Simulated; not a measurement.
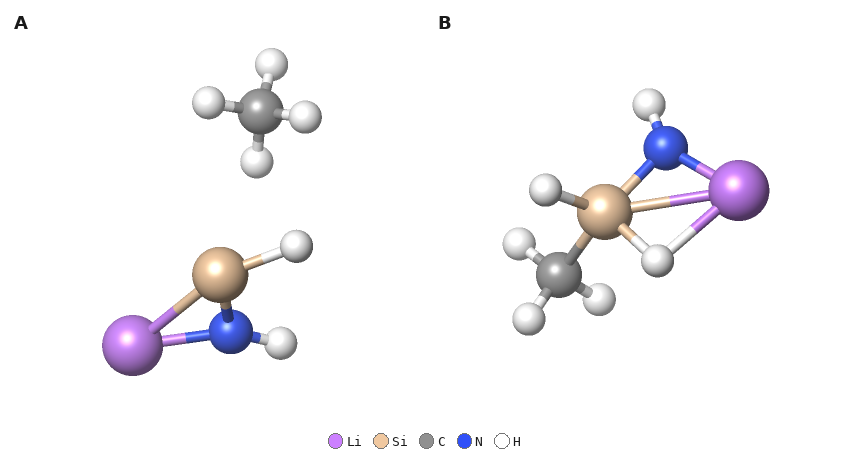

2 stationary structures of one formula. Geometries: PBE0-D4/def2-TZVP. Electronic energies: r2SCAN-D4/def2-TZVPP, without zero-point energy. No frequency run is at hand to confirm each as a minimum. Each is one conformer, not always the lowest.

> Which is lowest in energy, and by how much?

B is lowest; A lies 33.3 kcal/mol above it.

Give E(B) − E(A) in kcal/mol at these levels too: RHF-CCSD(T) (frozen core)/def2-TZVPP; r2SCAN-D4/def2-TZVPP; B3LYP-D4/def2-TZVPP; PBE0-D4/def2-TZVP; ωB97M-V/def2-TZVPP; PBE0-D4/def2-TZVPP; PBE-D4/def2-TZVPP.

| level | E(B) − E(A) (kcal/mol) |
| --- | --- |
| RHF-CCSD(T) (frozen core)/def2-TZVPP | −30.4 |
| r2SCAN-D4/def2-TZVPP | −33.3 |
| B3LYP-D4/def2-TZVPP | −29.7 |
| PBE0-D4/def2-TZVP | −32.8 |
| ωB97M-V/def2-TZVPP | −31.4 |
| PBE0-D4/def2-TZVPP | −32.9 |
| PBE-D4/def2-TZVPP | −29.5 |

Cost: 14 timed runs behind this (inputs of 10 atoms) took 2.1 s to 3 min of wall time each (median 4.8 s), on 2 threads of Arm Neoverse V1. The hosts were shared, so the times are rough. The program was a development build.
